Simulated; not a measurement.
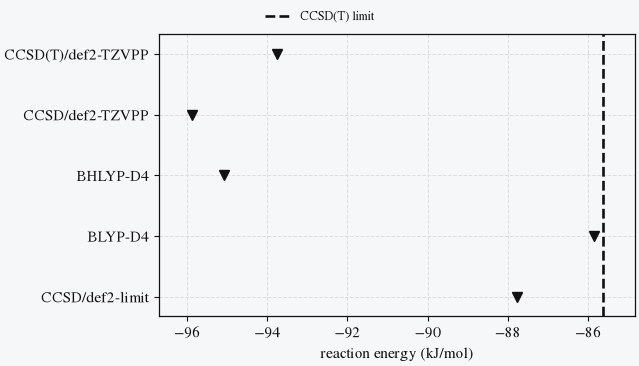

Electronic reaction energy of SiSbH₄F (F[SiH2][SbH2]) + CH₄O (CO) → CH₅FOSi (CO[SiH2]F) + SbH₃ ([SbH3]) (SMILES in brackets) at several levels (functionals in def2-TZVPP unless a basis is named), isolated molecules at PBE0-D4 triple-zeta geometries, minima by their frequencies, no zero-point or thermal terms. The line is frozen-core CCSD(T) at the basis limit (MP2 extrapolated from triple and quadruple zeta, plus CCSD(T) less MP2 in a smaller set). The distance of CCSD(T)/def2-TZVPP and CCSD/def2-TZVPP to the limit includes basis error. Core potentials past Kr. The limit lies 8.1 kJ/mol from CCSD(T)/def2-TZVPP, so the line itself is uncertain by a part of that.

Question: What range do the values span, the line included?

Answer: From −95.9 kJ/mol (CCSD/def2-TZVPP) to −85.6 kJ/mol (CCSD(T) limit).

Question: Give the values.

Answer:
```csv
level,kJ/mol,less CCSD(T) limit
CCSD(T)/def2-TZVPP,−93.7,−8.1
CCSD/def2-TZVPP,−95.9,−10.2
BHLYP-D4,−95.1,−9.4
BLYP-D4,−85.8,−0.2
CCSD/def2-limit,−87.8,−2.1
CCSD(T) limit,−85.6,0.0
```

Known limits of this run: outer-core shells are correlated without core-valence functions, which makes the correlated values less sure; spin-orbit coupling is left out, and with Sb it can shift these values; one conformer of each flexible molecule.
